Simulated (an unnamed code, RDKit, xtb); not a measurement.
# C5H8FNO: which of the isomers drawn lies lowest?, part 2 of 2

A sample of isomers of C5H8FNO is drawn. Aim: find which of them has the lowest free energy at 298.15 K, then its properties. The sample is small against all isomers, and the most stable one of this formula need not be in it.

xtb, the unnamed code and PySCF; isolated molecules. Earlier steps stand in the parts before.

## (9) Energies at the top level

Each finalist gets a single point at CCSD(T)/def2-SVP + MP2/def2-TZVPP - MP2/def2-SVP.

c044b, CCSD(T)/def2-SVP:

Input file input.yaml:

```yaml
crystal:
  periodic: [false, false, false]
  atoms:
    - symbol: C
      position_ang: [-1.212307, -0.794441, 1.304115]
    - symbol: C
      position_ang: [-1.247071, 0.560763, 0.619146]
    - symbol: C
      position_ang: [-1.861987, 0.494648, -0.799618]
    - symbol: C
      position_ang: [0.487117, 0.723983, -1.066650]
    - symbol: C
      position_ang: [0.147495, 1.141505, 0.365822]
    - symbol: F
      position_ang: [-2.012314, 1.418894, 1.403032]
    - symbol: "N"
      position_ang: [-0.695715, 0.331634, -1.641741]
    - symbol: O
      position_ang: [1.571479, 0.742355, -1.604008]
    - symbol: H
      position_ang: [-2.234998, -1.172788, 1.451197]
    - symbol: H
      position_ang: [-0.722155, -0.711769, 2.285383]
    - symbol: H
      position_ang: [-0.652269, -1.516938, 0.691255]
    - symbol: H
      position_ang: [-2.404670, 1.438506, -0.992091]
    - symbol: H
      position_ang: [-2.571781, -0.340362, -0.908121]
    - symbol: H
      position_ang: [-0.736344, 0.106109, -2.629259]
    - symbol: H
      position_ang: [0.095563, 2.241971, 0.404554]
    - symbol: H
      position_ang: [0.920946, 0.808947, 1.070920]
basis:
  gaussian: {orbitals: def2-SVP}
correlation: {method: ccsd_t, frozen_orbitals: {O: 1, "N": 1, F: 1, H: 0, C: 1}}
```

Started as:

```
$ dft run input.yaml --threads 4 --pin off --max-ram 7830MiB --events-out events.jsonl --progress --plain --runs-dir runs
```

Output, shortened:

```text
Warning: RAYON_NUM_THREADS=4 ignored (pool sized by the plan → 4); use --threads N
Functional definition: HF
  name "HF"
[...]
1547 factors; integrals over basis functions are off by at most 1.4e-3 eV
[...]
mean field -11495.47453505 eV, -422.4508972505 hartree, gradient 8.7e-6 eV, S^2 0.000000; 0 other end points of the search recorded, 0 dependent functions left out
8 core orbitals not correlated: weight in the atoms' cores, before any rotation towards them, 1.000 or more for the frozen orbitals, at most 0.000 for the correlated occupied ones
reference -11495.47453505 eV, -422.4508972505 hartree; 23, 23 occupied and 121, 121 virtual orbitals, 1547 factors
second order -32.83218537 eV of doubles, -0.00000000 eV of singles
cycle   1  -33.33750372 eV  change   -5.1e-1 eV  update   1.3e-1
[...]
cycle   9  -34.36745815 eV  change   -1.7e-5 eV  update   4.4e-5
perturbative correction -1.08098341 eV, -0.0397254075 hartree
Total energy: -11530.92297660 eV, -423.7536034499 hartree
```

Wall time 62 s (4 threads of Arm Neoverse V1, shared host); peak memory 1.6 GiB.

## (10) c044b at MP2/def2-TZVPP

Input file input.yaml:

```yaml
crystal:
  periodic: [false, false, false]
  atoms:
    - {symbol: C, position_ang: [-1.212307, -0.794441, 1.304115]}
    - {symbol: C, position_ang: [-1.247071, 0.560763, 0.619146]}
    - {symbol: C, position_ang: [-1.861987, 0.494648, -0.799618]}
    - {symbol: C, position_ang: [0.487117, 0.723983, -1.066650]}
    - {symbol: C, position_ang: [0.147495, 1.141505, 0.365822]}
    - {symbol: F, position_ang: [-2.012314, 1.418894, 1.403032]}
    - {symbol: "N", position_ang: [-0.695715, 0.331634, -1.641741]}
    - {symbol: O, position_ang: [1.571479, 0.742355, -1.604008]}
    - {symbol: H, position_ang: [-2.234998, -1.172788, 1.451197]}
    - {symbol: H, position_ang: [-0.722155, -0.711769, 2.285383]}
    - {symbol: H, position_ang: [-0.652269, -1.516938, 0.691255]}
    - {symbol: H, position_ang: [-2.404670, 1.438506, -0.992091]}
    - {symbol: H, position_ang: [-2.571781, -0.340362, -0.908121]}
    - {symbol: H, position_ang: [-0.736344, 0.106109, -2.629259]}
    - {symbol: H, position_ang: [0.095563, 2.241971, 0.404554]}
    - {symbol: H, position_ang: [0.920946, 0.808947, 1.070920]}
basis:
  gaussian: {orbitals: def2-TZVPP}
correlation: {method: mp2, frozen_orbitals: {O: 1, "N": 1, F: 1, H: 0, C: 1}}
```

Started as:

```
$ dft run input.yaml --threads 4 --pin off --max-ram 7830MiB --events-out events.jsonl --progress --plain --runs-dir runs
```

Output:

```text
Warning: RAYON_NUM_THREADS=4 ignored (pool sized by the plan → 4); use --threads N
[... 2 set-up lines as earlier in the session ...]
  exchange = exact_x
  correlation = 0
2197 factors; integrals over basis functions are off by at most 1.0e-3 eV
mean field evaluation 1: about -11502.5209 eV, gradient 5.0e1 eV
mean field evaluation 2: about -11502.9085 eV, gradient 5.1e1 eV
mean field evaluation 4: about -11508.6954 eV, gradient 7.0e0 eV
mean field evaluation 8: about -11508.8384 eV, gradient 5.5e-1 eV
mean field evaluation 16: about -11508.8405 eV, gradient 5.7e-6 eV
mean field -11508.84046950 eV, -422.9420862820 hartree, gradient 5.7e-6 eV, S^2 0.000000; 0 other end points of the search recorded, 0 dependent functions left out
8 core orbitals not correlated: weight in the atoms' cores, before any rotation towards them, 1.000 or more for the frozen orbitals, at most 0.000 for the correlated occupied ones
reference -11508.84046950 eV, -422.9420862820 hartree; 23, 23 occupied and 329, 329 virtual orbitals, 2197 factors
second order -41.02607503 eV of doubles, -0.00000000 eV of singles
Total energy: -11549.86654454 eV, -424.4497667310 hartree
```

Wall time 14 s (4 threads of Arm Neoverse V1, shared host); peak memory 1.5 GiB.

## (11) c109a at CCSD(T)/def2-SVP

Input file input.yaml:

```yaml
crystal:
  periodic: [false, false, false]
  atoms:
    - {symbol: C, position_ang: [-1.575387, 1.158905, 1.165567]}
    - {symbol: C, position_ang: [-0.743221, 1.826879, 0.079495]}
    - {symbol: C, position_ang: [0.258080, 0.892978, -0.599975]}
    - {symbol: C, position_ang: [-0.451233, -0.372190, -1.051873]}
    - {symbol: C, position_ang: [-1.077872, -1.103283, 0.124247]}
    - {symbol: F, position_ang: [-1.450630, -0.021373, -1.957674]}
    - {symbol: "N", position_ang: [-1.729370, -0.199544, 1.055068]}
    - {symbol: O, position_ang: [-2.110773, 1.791100, 2.057611]}
    - {symbol: H, position_ang: [-0.259807, 2.702790, 0.532827]}
    - {symbol: H, position_ang: [-1.457245, 2.205525, -0.670238]}
    - {symbol: H, position_ang: [0.730099, 1.384636, -1.464136]}
    - {symbol: H, position_ang: [1.065944, 0.609910, 0.096175]}
    - {symbol: H, position_ang: [0.235457, -1.058985, -1.574615]}
    - {symbol: H, position_ang: [-0.281312, -1.684090, 0.628932]}
    - {symbol: H, position_ang: [-1.808016, -1.829161, -0.270363]}
    - {symbol: H, position_ang: [-2.302059, -0.605053, 1.789239]}
basis:
  gaussian: {orbitals: def2-SVP}
correlation: {method: ccsd_t, frozen_orbitals: {O: 1, "N": 1, F: 1, H: 0, C: 1}}
```

Started as:

```
$ dft run input.yaml --threads 4 --pin off --max-ram 7830MiB --events-out events.jsonl --progress --plain --runs-dir runs
```

Output, shortened:

```text
Warning: RAYON_NUM_THREADS=4 ignored (pool sized by the plan → 4); use --threads N
[... 2 set-up lines as earlier in the session ...]
[...]
1546 factors; integrals over basis functions are off by at most 1.2e-3 eV
[...]
mean field -11495.42681812 eV, -422.4491436857 hartree, gradient 8.7e-7 eV, S^2 0.000000; 0 other end points of the search recorded, 0 dependent functions left out
8 core orbitals not correlated: weight in the atoms' cores, before any rotation towards them, 1.000 or more for the frozen orbitals, at most 0.000 for the correlated occupied ones
reference -11495.42681812 eV, -422.4491436857 hartree; 23, 23 occupied and 121, 121 virtual orbitals, 1546 factors
second order -32.77582961 eV of doubles, -0.00000000 eV of singles
cycle   1  -33.31020822 eV  change   -5.3e-1 eV  update   1.3e-1
[...]
cycle   9  -34.33591414 eV  change   -1.4e-5 eV  update   3.6e-5
perturbative correction -1.06918692 eV, -0.0392918946 hartree
Total energy: -11530.83191918 eV, -423.7502571513 hartree
```

It took 63 s on 4 threads of Arm Neoverse V1, shared host; peak memory 1.6 GiB.

## (12) The ranking

Energies in kcal/mol from c044b; G adds the thermal terms to the CCSD(T)/def2-SVP + MP2/def2-TZVPP - MP2/def2-SVP energy. The columns left of the relaxed level are at the tight-binding geometries.

```
label              SMILES     spin  GFN2-xTB  HF/STO-3G  r2SCAN-D4/def2-SVP  B3LYP-D3(BJ)/def2-SVP  HF/def2-SVP  MP2/def2-SVP  CCSD(T)/def2-SVP + MP2/def2-TZVPP - MP2/def2-SVP     G  share at equilibrium     T1
c044b  C[C@]1(F)CNC(=O)C1  singlet       0.0        0.0                 0.0                    0.0          0.0           0.0                                               0.0   0.0                99.7 %  0.013
c109a   O=C1CC[C@H](F)CN1  singlet       4.2        4.3                 1.7                    1.2          1.1           2.4                                               2.5   3.5                 0.3 %  0.013
c671a    O=C1NCCC[C@@H]1F  singlet       6.9        7.8                 8.2                    6.9          8.6           8.3                                               8.3   9.8               < 0.1 %  0.013
c381a    CC/C(F)=C\C(N)=O  singlet      28.1       41.5                12.5                   10.7         12.5          14.7                                              12.9  10.2               < 0.1 %  0.014
```

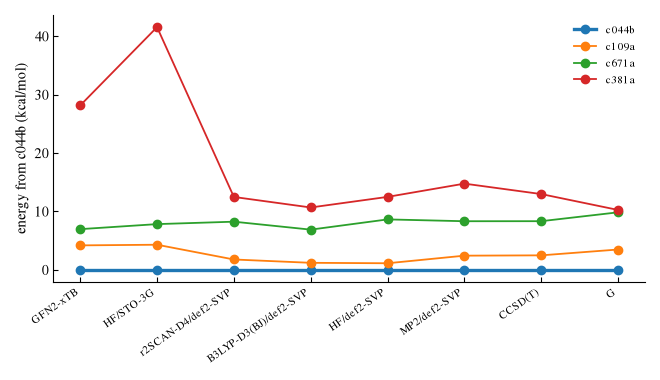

The finalists at each level, measured from c044b.

Lowest found: c044b, `C[C@]1(F)CNC(=O)C1`, a singlet. Bond lengths: C1–C2 1.519 Å, C2–C3 1.548 Å, C2–C5 1.532 Å, C4–C5 1.530 Å, C2–F6 1.392 Å, C3–N7 1.448 Å, C4–N7 1.373 Å, C4–O8 1.210 Å, C1–H9 1.100 Å, C1–H10 1.100 Å, C1–H11 1.101 Å, C3–H12 1.106 Å, C3–H13 1.101 Å, N7–H14 1.014 Å, C5–H15 1.102 Å, C5–H16 1.098 Å. Some angles: C1–C2–C3 112.6°, C1–C2–C5 113.1°, C1–C2–F6 108.0°, C3–C2–C5 103.1°, C3–C2–F6 108.9°, C5–C2–F6 111.1°, C2–C3–N7 102.6°, C2–C5–C4 104.7°, C5–C4–N7 106.2°, C5–C4–O8 127.6°.

```xyz
16

C    -1.2123   -0.7944    1.3041
C    -1.2471    0.5608    0.6191
C    -1.8620    0.4946   -0.7996
C     0.4871    0.7240   -1.0667
C     0.1475    1.1415    0.3658
F    -2.0123    1.4189    1.4030
N    -0.6957    0.3316   -1.6417
O     1.5715    0.7424   -1.6040
H    -2.2350   -1.1728    1.4512
H    -0.7222   -0.7118    2.2854
H    -0.6523   -1.5169    0.6913
H    -2.4047    1.4385   -0.9921
H    -2.5718   -0.3404   -0.9081
H    -0.7363    0.1061   -2.6293
H     0.0956    2.2420    0.4046
H     0.9209    0.8089    1.0709
```

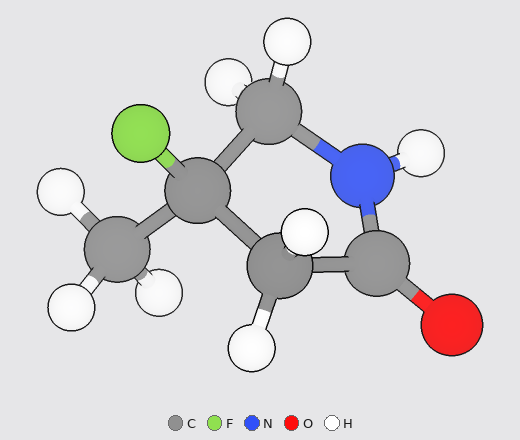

The lowest structure found, seen from a chosen angle (carbon grey, fluorine green, nitrogen blue, oxygen red, hydrogen white).

## (13) Summary of results

This closing draws on all 2 parts.

| quantity | value |
| --- | --- |
| lowest structure found | C[C@]1(F)CNC(=O)C1, singlet |
| next finalist | O=C1CC[C@H](F)CN1, singlet, 3.5 kcal/mol higher in G |
| share at equilibrium, among the finalists | 99.7 % |
| funnel | 38 starts, 38 minima at GFN2-xTB, 14 screening runs, 6 relaxed, 4 ranked |

What this shows: `C[C@]1(F)CNC(=O)C1` comes out lowest. Among the finalists first place is clear (3.5 kcal/mol); structures outside the list aren't covered. GFN2-xTB, HF/STO-3G, r2SCAN-D4/def2-SVP, B3LYP-D3(BJ)/def2-SVP, HF/def2-SVP and MP2/def2-SVP already put its bonding pattern lowest among the structures in one piece. Lowest found is not proven lowest: the search is finite, and each finalist counts with one conformer. Only 14 drawn patterns were tried, so whole families of isomers are missing, and the result ranks this sample alone.
